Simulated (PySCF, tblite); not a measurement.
# C₃H₉Ge+: changes of charge, part 2 of 4

tblite 0.8.0 and PySCF 2.14.0. Atoms count from 0. The steps go on from the part before.

## Step 9: Relaxing the molecule at PBE0-D3(BJ)/def2-SVP

This step treats C3H9Ge radical, labelled `[CH3][Ge]([CH3])[CH3]` (the label fixes atoms and charge, not where charge and spin sit).

Job settings and geometry (Å):

```
{"job": {"xc": "PBE0", "basis": "def2-SVP", "d3": "d3bj", "grid": 1, "kind": "geom"}, "charge": 0, "multiplicity": 2}
C     -1.325605     1.277074    -0.133018
Ge     0.136896     0.035614    -0.802143
C      1.751398     0.532369     0.324842
C     -0.405365    -1.795087    -0.107905
H     -1.068014     2.317230    -0.305872
H     -1.432947     1.115424     0.936585
H     -2.275533     1.070138    -0.615409
H      2.040695     1.565276     0.160396
H      2.602140    -0.105288     0.107531
H      1.475492     0.405834     1.368594
H     -1.273964    -2.181848    -0.631222
H      0.406524    -2.508260    -0.208873
H     -0.650766    -1.687000     0.945487
```

The program printed:

```text
step   0  E = -2195.95562727  max force = 0.032640
step   1  E = -2195.96079179  max force = 0.006617
step   2  E = -2195.96154723  max force = 0.002859
step   3  E = -2195.96182439  max force = 0.001361
step   4  E = -2195.96186047  max force = 0.000878
step   5  E = -2195.96187737  max force = 0.000300
step   6  E = -2195.96188311  max force = 0.000280
optimisation converged
```

It took 86 s on 1 thread of Arm Neoverse N1, shared host; peak memory 0.54 GiB.

Step by step:

| step | energy from step 0 (eV) | largest force component (eV/Å) |
| --- | --- | --- |
| 0 | 0.0000 | 1.6784 |
| 1 | -0.1405 | 0.3403 |
| 2 | -0.1611 | 0.1470 |
| 3 | -0.1686 | 0.0700 |
| 4 | -0.1696 | 0.0451 |
| 5 | -0.1701 | 0.0154 |
| 6 | -0.1702 | 0.0144 |

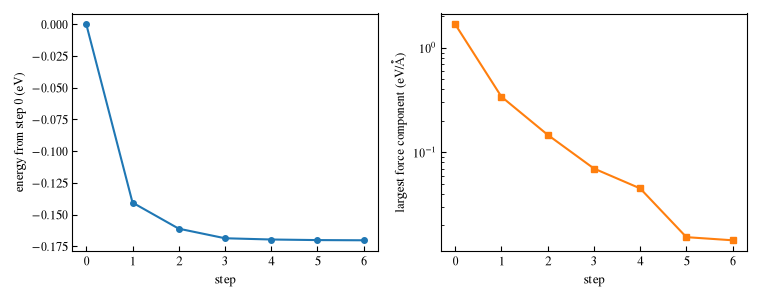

Energy and force, step by step.

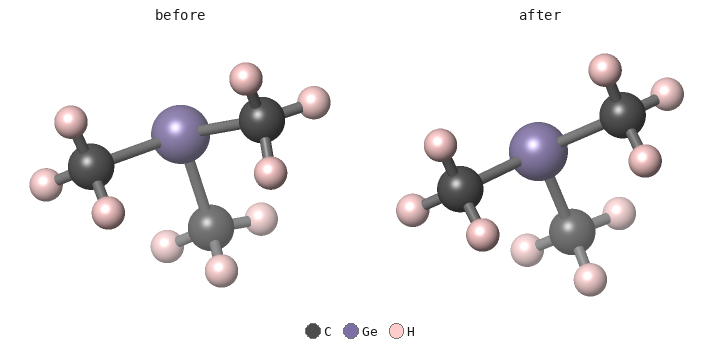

Before and after, at one scale.

Close pairs (by a distance rule), those that changed most:

```
  bond  before (Å)  after (Å)  change (Å)
C0–Ge1       2.032      1.967      -0.065
Ge1–C3       2.032      1.967      -0.065
Ge1–C2       2.031      1.967      -0.064
 C2–H9       1.087      1.103      +0.016
C3–H12       1.087      1.103      +0.016
 C0–H5       1.087      1.103      +0.016
 C2–H8       1.085      1.100      +0.014
 C2–H7       1.085      1.100      +0.014
```

The end geometry stands in the next job.

```
                         at the end point                value
rotational constants (GHz, main isotopes)  4.850, 4.843, 2.908
                        dipole moment (D)                 0.62
                                     ⟨S²⟩                0.751
```

## Step 10: Single point (C₃H₉Ge+): PBE0-D3(BJ)/ma-def2-TZVP

Geometry: PBE0-D3(BJ)/def2-SVP, that of another charge or spin state.

Job settings and geometry (Å):

```
{"job": {"kind": "sp", "xc": "PBE0", "basis": "ma-def2-TZVP", "d3": "d3bj", "grid": 2}, "charge": 1, "multiplicity": 1}
C     -1.286222     1.310885    -0.200903
Ge     0.227437     0.110115    -0.569896
C      1.683190     0.477076     0.700751
C     -0.357713    -1.758346    -0.380418
H     -1.007905     2.360128    -0.376897
H     -1.594962     1.204574     0.852769
H     -2.145440     1.065566    -0.841950
H      2.021217     1.520465     0.621755
H      2.542145    -0.184700     0.517921
H      1.323398     0.304285     1.729311
H     -1.177244    -1.984401    -1.078045
H      0.472528    -2.450865    -0.581743
H     -0.717026    -1.933395     0.647701
```

The program printed:

```text
coarse grid: 45208 points
cycle   1  E = -2195.9799845334  dE = -3.507e-01  |g| = 8.366e-01  |ddm| = 2.452e+00
cycle   2  E = -2195.8989887527  dE =  8.100e-02  |g| = 1.126e+00  |ddm| = 1.420e+00
cycle   3  E = -2196.0861744502  dE = -1.872e-01  |g| = 3.222e-02  |ddm| = 7.834e-01
cycle   4  E = -2196.0863966001  dE = -2.221e-04  |g| = 2.088e-02  |ddm| = 6.953e-02
cycle   5  E = -2196.0865233954  dE = -1.268e-04  |g| = 3.204e-03  |ddm| = 2.083e-02
cycle   6  E = -2196.0865257457  dE = -2.350e-06  |g| = 1.130e-03  |ddm| = 3.384e-03
final grid: 95016 points
cycle   7  E = -2196.0865452547  dE = -2.446e-09  |g| = 1.198e-03  |ddm| = 3.446e-03
cycle   8  E = -2196.0865451482  dE =  1.065e-07  |g| = 1.334e-03  |ddm| = 1.617e-03
cycle   9  E = -2196.0865455737  dE = -4.255e-07  |g| = 1.290e-04  |ddm| = 9.055e-04
cycle  10  E = -2196.0865455765  dE = -2.777e-09  |g| = 1.146e-05  |ddm| = 9.518e-05
converged SCF energy = -2196.0865455765
```

Wall time 15 s (1 thread of Arm Neoverse N1, shared host); peak memory 0.76 GiB.

## Step 11: Single point (C₃H₉Ge radical, [CH3][Ge]([CH3])[CH3]): PBE0-D3(BJ)/ma-def2-TZVP

Geometry: PBE0-D3(BJ)/def2-SVP.

Settings changed since step 10:

```diff
@@ -1,2 +1,2 @@
-{"job": {"kind": "sp", "xc": "PBE0", "basis": "ma-def2-TZVP", "d3": "d3bj", "grid": 2}, "charge": 1, "multiplicity": 1}
+{"job": {"kind": "sp", "xc": "PBE0", "basis": "ma-def2-TZVP", "d3": "d3bj", "grid": 2}, "charge": 0, "multiplicity": 2}
 C     -1.286222     1.310885    -0.200903
```

The program printed:

```text
final grid: 95016 points
cycle   1  E = -2196.3287657199  dE = -1.082e-02  |g| = 2.335e-01  |ddm| = 8.873e-01
cycle   2  E = -2196.3273536100  dE =  1.412e-03  |g| = 2.942e-01  |ddm| = 6.308e-01
cycle   3  E = -2196.3541097212  dE = -2.676e-02  |g| = 2.407e-02  |ddm| = 2.449e-01
cycle   4  E = -2196.3544369514  dE = -3.272e-04  |g| = 3.490e-03  |ddm| = 3.378e-02
cycle   5  E = -2196.3544419703  dE = -5.019e-06  |g| = 1.593e-03  |ddm| = 7.812e-03
cycle   6  E = -2196.3544433957  dE = -1.425e-06  |g| = 4.719e-04  |ddm| = 3.022e-03
cycle   7  E = -2196.3544435758  dE = -1.801e-07  |g| = 7.764e-05  |ddm| = 1.467e-03
cycle   8  E = -2196.3544435853  dE = -9.527e-09  |g| = 2.127e-05  |ddm| = 3.513e-04
converged SCF energy = -2196.3544435853
```

It took 25 s on 1 thread of Arm Neoverse N1, shared host; peak memory 0.76 GiB.

## Step 12: Single point (C3H9Ge+): PBE0-D3(BJ)/ma-def2-TZVP in acetonitrile

Geometry: PBE0-D3(BJ)/def2-SVP.

Job settings and geometry (Å):

```
{"job": {"kind": "sp", "xc": "PBE0", "basis": "ma-def2-TZVP", "d3": "d3bj", "grid": 2, "solvent": "acetonitrile"}, "charge": 1, "multiplicity": 1}
C     -1.374089     1.288086     0.085571
Ge     0.008761    -0.029695     0.092999
C      1.807305     0.541307     0.391984
C     -0.424032    -1.862854    -0.218157
H     -1.140905     2.054078    -0.673391
H     -1.383631     1.801674     1.062329
H     -2.360614     0.850105    -0.114286
H      2.099489     1.226096    -0.422961
H      2.506354    -0.304064     0.433443
H      1.853422     1.118364     1.330606
H     -0.755847    -1.962074    -1.267526
H      0.432010    -2.526524    -0.040657
H     -1.278495    -2.153995     0.414494
```

The program printed:

```text
final grid: 95016 points
cycle   1  E = -2196.2103167013  dE = -5.964e-04  |g| = 2.186e-02  |ddm| = 1.857e-01
cycle   2  E = -2196.2103637069  dE = -4.701e-05  |g| = 2.262e-02  |ddm| = 4.411e-02
cycle   3  E = -2196.2104605945  dE = -9.689e-05  |g| = 4.425e-03  |ddm| = 1.771e-02
cycle   4  E = -2196.2104625215  dE = -1.927e-06  |g| = 2.166e-04  |ddm| = 2.620e-03
cycle   5  E = -2196.2104625374  dE = -1.589e-08  |g| = 1.339e-04  |ddm| = 7.259e-04
cycle   6  E = -2196.2104625417  dE = -4.370e-09  |g| = 1.657e-05  |ddm| = 9.964e-05
converged SCF energy = -2196.2104625417
```

It took 13 s on 1 thread of Arm Neoverse N1, shared host; peak memory 0.76 GiB.

## Step 13: Single point (C3H9Ge radical, [CH3][Ge]([CH3])[CH3]): PBE0-D3(BJ)/ma-def2-TZVP in acetonitrile

Geometry: PBE0-D3(BJ)/def2-SVP.

Job settings and geometry (Å):

```
{"job": {"kind": "sp", "xc": "PBE0", "basis": "ma-def2-TZVP", "d3": "d3bj", "grid": 2, "solvent": "acetonitrile"}, "charge": 0, "multiplicity": 2}
C     -1.286222     1.310885    -0.200903
Ge     0.227437     0.110115    -0.569896
C      1.683190     0.477076     0.700751
C     -0.357713    -1.758346    -0.380418
H     -1.007905     2.360128    -0.376897
H     -1.594962     1.204574     0.852769
H     -2.145440     1.065566    -0.841950
H      2.021217     1.520465     0.621755
H      2.542145    -0.184700     0.517921
H      1.323398     0.304285     1.729311
H     -1.177244    -1.984401    -1.078045
H      0.472528    -2.450865    -0.581743
H     -0.717026    -1.933395     0.647701
```

The program printed:

```text
final grid: 95016 points
cycle   1  E = -2196.3567463075  dE = -1.623e-04  |g| = 4.494e-03  |ddm| = 1.459e-01
cycle   2  E = -2196.3567592217  dE = -1.291e-05  |g| = 2.871e-03  |ddm| = 5.264e-02
cycle   3  E = -2196.3567636495  dE = -4.428e-06  |g| = 8.372e-04  |ddm| = 6.295e-03
cycle   4  E = -2196.3567641848  dE = -5.354e-07  |g| = 3.527e-04  |ddm| = 6.203e-03
cycle   5  E = -2196.3567643041  dE = -1.193e-07  |g| = 1.093e-04  |ddm| = 4.576e-03
cycle   6  E = -2196.3567643082  dE = -4.137e-09  |g| = 3.013e-05  |ddm| = 6.585e-04
converged SCF energy = -2196.3567643082
```

Wall time 21 s (1 thread of Arm Neoverse N1, shared host); peak memory 0.74 GiB.

## Step 14: Changes of charge: PBE0-D3(BJ)/ma-def2-TZVP

This step combines the energies above: geometries from PBE0-D3(BJ)/def2-SVP, zero-point and thermal terms from GFN2-xTB.

Job settings and geometry (Å):

```
{"job": {"kind": "rx", "dirs": [-1], "geom": {"xc": "PBE0", "basis": "def2-SVP", "d3": "d3bj", "grid": 1}, "level": {"xc": "PBE0", "basis": "ma-def2-TZVP", "d3": "d3bj", "solvents": ["acetonitrile"]}}, "charge": 1, "multiplicity": 1}
C     -1.374089     1.288086     0.085571
Ge     0.008761    -0.029695     0.092999
C      1.807305     0.541307     0.391984
C     -0.424032    -1.862854    -0.218157
H     -1.140905     2.054078    -0.673391
H     -1.383631     1.801674     1.062329
H     -2.360614     0.850105    -0.114286
H      2.099489     1.226096    -0.422961
H      2.506354    -0.304064     0.433443
H      1.853422     1.118364     1.330606
H     -0.755847    -1.962074    -1.267526
H      0.432010    -2.526524    -0.040657
H     -1.278495    -2.153995     0.414494
```

Output (the driver's rows laid out field by field):

```text
ionisation and electron attachment, PBE0-D3(BJ)/ma-def2-TZVP // PBE0-D3(BJ)/def2-SVP

row 1
  change                  reduction
  charge                  0
  multiplicity            2
  vertical_ev             5.6877
  vertical_s2             0.755
  formula                 C3H9Ge
  smiles                  [CH3][Ge]([CH3])[CH3]
  kept                    yes
  pieces                  1
  point_group             C1
  adiabatic_electronic_ev 6.3011
  adiabatic_ev            6.2451
  free_energy_ev          6.2445
  s2                      0.752
  bonds_moved             1 3 1.909 1.967; 0 1 1.91 1.967; 1 2 1.911 1.967; 3 10 1.105 1.1
  spin_on                 1 Ge 0.851
  charge_moved            1 Ge -0.582
  vertical_back_ev        7.2899
  relaxation_parent_ev    0.9888
  relaxation_ion_ev       0.6134
  reorganisation_ev       1.6022
  solution                solvent acetonitrile, absolute_potential_v 3.9244, solvation_parent_kj -229.94, solvation_ion_kj -6.09
```

It took 4.1 min on 1 thread of Arm Neoverse N1, shared host; peak memory 0.74 GiB.

Energy taken up on oxidation, or given off on reduction (eV; adiabatic with zero-point energy):

| change | product | vertical | adiabatic | free energy | reorganisation | ⟨S²⟩ |
| --- | --- | --- | --- | --- | --- | --- |
| reduction (multiplicity 2) | [CH3][Ge]([CH3])[CH3] | 5.69 | 6.25 | 6.24 | 1.60 | 0.75 |

On reduction to multiplicity 2 charge changes most on Ge1 (-0.58 e); the spin sits on Ge1 (0.85); the bond Ge1–C3 goes from 1.909 to 1.967 Å; the absolute potential is 3.92 V in acetonitrile.

## Step 15: Single point (C3H9Ge+): LDA/ma-def2-TZVP

Geometry: PBE0-D3(BJ)/def2-SVP.

Settings changed since step 14:

```diff
@@ -1,2 +1,2 @@
-{"job": {"kind": "rx", "dirs": [-1], "geom": {"xc": "PBE0", "basis": "def2-SVP", "d3": "d3bj", "grid": 1}, "level": {"xc": "PBE0", "basis": "ma-def2-TZVP", "d3": "d3bj", "solvents": ["acetonitrile"]}}, "charge": 1, "multiplicity": 1}
+{"job": {"kind": "sp", "xc": "LDA", "basis": "ma-def2-TZVP", "grid": 2}, "charge": 1, "multiplicity": 1}
 C     -1.374089     1.288086     0.085571
```

The program printed:

```text
coarse grid: 45208 points
cycle   1  E = -2192.0295636816  dE = -2.778e-01  |g| = 1.220e+00  |ddm| = 2.561e+00
cycle   2  E = -2191.6499105529  dE =  3.797e-01  |g| = 1.943e+00  |ddm| = 2.028e+00
cycle   3  E = -2192.2191290776  dE = -5.692e-01  |g| = 9.958e-02  |ddm| = 1.392e+00
cycle   4  E = -2192.2215660490  dE = -2.437e-03  |g| = 5.387e-02  |ddm| = 1.828e-01
cycle   5  E = -2192.2225484616  dE = -9.824e-04  |g| = 1.026e-02  |ddm| = 6.159e-02
cycle   6  E = -2192.2225715104  dE = -2.305e-05  |g| = 1.611e-03  |ddm| = 7.259e-03
cycle   7  E = -2192.2225719585  dE = -4.481e-07  |g| = 5.027e-04  |ddm| = 1.428e-03
final grid: 95016 points
cycle   8  E = -2192.2225400182  dE =  1.492e-07  |g| = 9.760e-04  |ddm| = 4.755e-03
cycle   9  E = -2192.2225392629  dE =  7.553e-07  |g| = 1.949e-03  |ddm| = 2.212e-03
cycle  10  E = -2192.2225402700  dE = -1.007e-06  |g| = 5.132e-05  |ddm| = 1.475e-03
cycle  11  E = -2192.2225402705  dE = -4.738e-10  |g| = 1.176e-05  |ddm| = 4.170e-05
converged SCF energy = -2192.2225402705
```

Run time: 25 s. Hardware: 1 thread of Arm Neoverse N1, shared host; peak memory 0.41 GiB.

## Step 16: Single point (C₃H₉Ge radical): LDA/ma-def2-TZVP

Geometry: PBE0-D3(BJ)/def2-SVP, that of another charge or spin state.

Settings changed since step 15:

```diff
@@ -1,2 +1,2 @@
-{"job": {"kind": "sp", "xc": "LDA", "basis": "ma-def2-TZVP", "grid": 2}, "charge": 1, "multiplicity": 1}
+{"job": {"kind": "sp", "xc": "LDA", "basis": "ma-def2-TZVP", "grid": 2}, "charge": 0, "multiplicity": 2}
 C     -1.374089     1.288086     0.085571
```

The program printed:

```text
final grid: 95016 points
cycle   1  E = -2192.3749598983  dE =  2.344e-02  |g| = 3.448e-01  |ddm| = 1.166e+00
cycle   2  E = -2192.3099773648  dE =  6.498e-02  |g| = 5.832e-01  |ddm| = 1.210e+00
cycle   3  E = -2192.4322011847  dE = -1.222e-01  |g| = 4.336e-02  |ddm| = 5.339e-01
cycle   4  E = -2192.4334010615  dE = -1.200e-03  |g| = 9.613e-03  |ddm| = 8.200e-02
cycle   5  E = -2192.4334174490  dE = -1.639e-05  |g| = 4.530e-03  |ddm| = 8.506e-03
cycle   6  E = -2192.4334273734  dE = -9.924e-06  |g| = 7.903e-04  |ddm| = 4.783e-03
cycle   7  E = -2192.4334276985  dE = -3.251e-07  |g| = 1.457e-04  |ddm| = 9.160e-04
cycle   8  E = -2192.4334277017  dE = -3.245e-09  |g| = 1.271e-04  |ddm| = 2.308e-04
cycle   9  E = -2192.4334277103  dE = -8.577e-09  |g| = 1.328e-05  |ddm| = 1.200e-04
converged SCF energy = -2192.4334277103
```

It took 25 s on 1 thread of Arm Neoverse N1, shared host; peak memory 0.41 GiB.

## Step 17: Single point (C₃H₉Ge+): LDA/ma-def2-TZVP

Geometry: PBE0-D3(BJ)/def2-SVP, that of another charge or spin state.

Job settings and geometry (Å):

```
{"job": {"kind": "sp", "xc": "LDA", "basis": "ma-def2-TZVP", "grid": 2}, "charge": 1, "multiplicity": 1}
C     -1.286222     1.310885    -0.200903
Ge     0.227437     0.110115    -0.569896
C      1.683190     0.477076     0.700751
C     -0.357713    -1.758346    -0.380418
H     -1.007905     2.360128    -0.376897
H     -1.594962     1.204574     0.852769
H     -2.145440     1.065566    -0.841950
H      2.021217     1.520465     0.621755
H      2.542145    -0.184700     0.517921
H      1.323398     0.304285     1.729311
H     -1.177244    -1.984401    -1.078045
H      0.472528    -2.450865    -0.581743
H     -0.717026    -1.933395     0.647701
```

The program printed:

```text
coarse grid: 45208 points
cycle   1  E = -2191.9712024297  dE = -3.219e-01  |g| = 1.236e+00  |ddm| = 2.553e+00
cycle   2  E = -2191.3278885326  dE =  6.433e-01  |g| = 2.173e+00  |ddm| = 2.452e+00
cycle   3  E = -2192.1704058101  dE = -8.425e-01  |g| = 2.018e-01  |ddm| = 1.862e+00
cycle   4  E = -2192.1833263714  dE = -1.292e-02  |g| = 9.334e-02  |ddm| = 4.060e-01
cycle   5  E = -2192.1863142337  dE = -2.988e-03  |g| = 9.258e-03  |ddm| = 1.002e-01
cycle   6  E = -2192.1863319396  dE = -1.771e-05  |g| = 4.644e-03  |ddm| = 1.130e-02
cycle   7  E = -2192.1863371424  dE = -5.203e-06  |g| = 6.380e-04  |ddm| = 3.154e-03
final grid: 95016 points
cycle   8  E = -2192.1863431285  dE =  1.931e-07  |g| = 1.105e-03  |ddm| = 4.321e-03
cycle   9  E = -2192.1863417746  dE =  1.354e-06  |g| = 2.421e-03  |ddm| = 3.244e-03
cycle  10  E = -2192.1863434735  dE = -1.699e-06  |g| = 2.080e-04  |ddm| = 2.276e-03
cycle  11  E = -2192.1863434860  dE = -1.254e-08  |g| = 2.064e-05  |ddm| = 2.281e-04
cycle  12  E = -2192.1863434860  dE = -4.184e-11  |g| = 4.251e-06  |ddm| = 1.523e-05
converged SCF energy = -2192.1863434860
```

Run time: 27 s. Hardware: 1 thread of Arm Neoverse N1, shared host; peak memory 0.41 GiB.

## Step 18: Single point (C₃H₉Ge radical, [CH3][Ge]([CH3])[CH3]): LDA/ma-def2-TZVP

Geometry: PBE0-D3(BJ)/def2-SVP.

Settings changed since step 17:

```diff
@@ -1,2 +1,2 @@
-{"job": {"kind": "sp", "xc": "LDA", "basis": "ma-def2-TZVP", "grid": 2}, "charge": 1, "multiplicity": 1}
+{"job": {"kind": "sp", "xc": "LDA", "basis": "ma-def2-TZVP", "grid": 2}, "charge": 0, "multiplicity": 2}
 C     -1.286222     1.310885    -0.200903
```

The program printed:

```text
final grid: 95016 points
cycle   1  E = -2192.3914445076  dE =  2.202e-02  |g| = 3.392e-01  |ddm| = 1.353e+00
cycle   2  E = -2192.3301112102  dE =  6.133e-02  |g| = 5.604e-01  |ddm| = 1.041e+00
cycle   3  E = -2192.4506195710  dE = -1.205e-01  |g| = 4.408e-02  |ddm| = 5.576e-01
cycle   4  E = -2192.4517893221  dE = -1.170e-03  |g| = 1.136e-02  |ddm| = 7.931e-02
cycle   5  E = -2192.4518149974  dE = -2.568e-05  |g| = 5.089e-03  |ddm| = 1.084e-02
cycle   6  E = -2192.4518283224  dE = -1.333e-05  |g| = 1.132e-03  |ddm| = 5.952e-03
cycle   7  E = -2192.4518290458  dE = -7.233e-07  |g| = 1.170e-04  |ddm| = 1.506e-03
cycle   8  E = -2192.4518290532  dE = -7.391e-09  |g| = 5.243e-05  |ddm| = 2.528e-04
converged SCF energy = -2192.4518290532
```

It took 23 s on 1 thread of Arm Neoverse N1, shared host; peak memory 0.41 GiB.

## Step 19: Changes of charge: LDA/ma-def2-TZVP

This step combines the energies above: geometries from PBE0-D3(BJ)/def2-SVP, zero-point and thermal terms from GFN2-xTB.

Job settings and geometry (Å):

```
{"job": {"kind": "rx", "dirs": [-1], "geom": {"xc": "PBE0", "basis": "def2-SVP", "d3": "d3bj", "grid": 1}, "level": {"xc": "LDA", "basis": "ma-def2-TZVP"}}, "charge": 1, "multiplicity": 1}
C     -1.374089     1.288086     0.085571
Ge     0.008761    -0.029695     0.092999
C      1.807305     0.541307     0.391984
C     -0.424032    -1.862854    -0.218157
H     -1.140905     2.054078    -0.673391
H     -1.383631     1.801674     1.062329
H     -2.360614     0.850105    -0.114286
H      2.099489     1.226096    -0.422961
H      2.506354    -0.304064     0.433443
H      1.853422     1.118364     1.330606
H     -0.755847    -1.962074    -1.267526
H      0.432010    -2.526524    -0.040657
H     -1.278495    -2.153995     0.414494
```

Output (the driver's rows laid out field by field):

```text
ionisation and electron attachment, LDA/ma-def2-TZVP // PBE0-D3(BJ)/def2-SVP

row 1
  change                  reduction
  charge                  0
  multiplicity            2
  vertical_ev             5.7385
  vertical_s2             0.752
  formula                 C3H9Ge
  smiles                  [CH3][Ge]([CH3])[CH3]
  kept                    yes
  pieces                  1
  point_group             C1
  adiabatic_electronic_ev 6.2393
  adiabatic_ev            6.1832
  free_energy_ev          6.1826
  s2                      0.751
  bonds_moved             1 3 1.909 1.967; 0 1 1.91 1.967; 1 2 1.911 1.967; 3 10 1.105 1.1
  spin_on                 1 Ge 0.824
  charge_moved            1 Ge -0.561
  vertical_back_ev        7.2242
  relaxation_parent_ev    0.985
  relaxation_ion_ev       0.5007
  reorganisation_ev       1.4857
```

Run time: 1.7 min. Hardware: 1 thread of Arm Neoverse N1, shared host; peak memory 0.41 GiB.

Energy taken up on oxidation, or given off on reduction (eV; adiabatic with zero-point energy):

```
                    change                product  vertical  adiabatic  free energy  reorganisation  ⟨S²⟩
reduction (multiplicity 2)  [CH3][Ge]([CH3])[CH3]      5.74       6.18         6.18            1.49  0.75
```

On reduction to multiplicity 2 charge changes most on Ge1 (-0.56 e); the spin sits on Ge1 (0.82); the bond Ge1–C3 goes from 1.909 to 1.967 Å.

## Step 20: Single point (C3H9Ge+): TPSS-D3(BJ)/ma-def2-TZVP

Geometry: PBE0-D3(BJ)/def2-SVP.

Settings changed since step 19:

```diff
@@ -1,2 +1,2 @@
-{"job": {"kind": "rx", "dirs": [-1], "geom": {"xc": "PBE0", "basis": "def2-SVP", "d3": "d3bj", "grid": 1}, "level": {"xc": "LDA", "basis": "ma-def2-TZVP"}}, "charge": 1, "multiplicity": 1}
+{"job": {"kind": "sp", "xc": "TPSS", "basis": "ma-def2-TZVP", "d3": "d3bj", "grid": 3}, "charge": 1, "multiplicity": 1}
 C     -1.374089     1.288086     0.085571
```

The program printed:

```text
coarse grid: 45208 points
cycle   1  E = -2196.3673598465  dE = -3.116e-01  |g| = 1.129e+00  |ddm| = 2.530e+00
cycle   2  E = -2196.1131280876  dE =  2.542e-01  |g| = 1.725e+00  |ddm| = 1.835e+00
cycle   3  E = -2196.5368539295  dE = -4.237e-01  |g| = 6.180e-02  |ddm| = 1.186e+00
cycle   4  E = -2196.5374469777  dE = -5.930e-04  |g| = 4.444e-02  |ddm| = 9.920e-02
cycle   5  E = -2196.5380350313  dE = -5.881e-04  |g| = 7.001e-03  |ddm| = 4.091e-02
cycle   6  E = -2196.5380471118  dE = -1.208e-05  |g| = 9.587e-04  |ddm| = 6.210e-03
cycle   7  E = -2196.5380473446  dE = -2.328e-07  |g| = 3.194e-04  |ddm| = 1.166e-03
final grid: 151272 points
cycle   8  E = -2196.5380245736  dE =  2.387e-10  |g| = 5.929e-04  |ddm| = 5.440e-03
cycle   9  E = -2196.5380243843  dE =  1.893e-07  |g| = 1.022e-03  |ddm| = 1.225e-03
cycle  10  E = -2196.5380246693  dE = -2.850e-07  |g| = 4.326e-05  |ddm| = 7.745e-04
cycle  11  E = -2196.5380246698  dE = -4.588e-10  |g| = 7.598e-06  |ddm| = 3.305e-05
converged SCF energy = -2196.5380246698
```

Wall time 46 s (1 thread of Arm Neoverse N1, shared host); peak memory 0.49 GiB.

(Continued in part 3 of 4.)
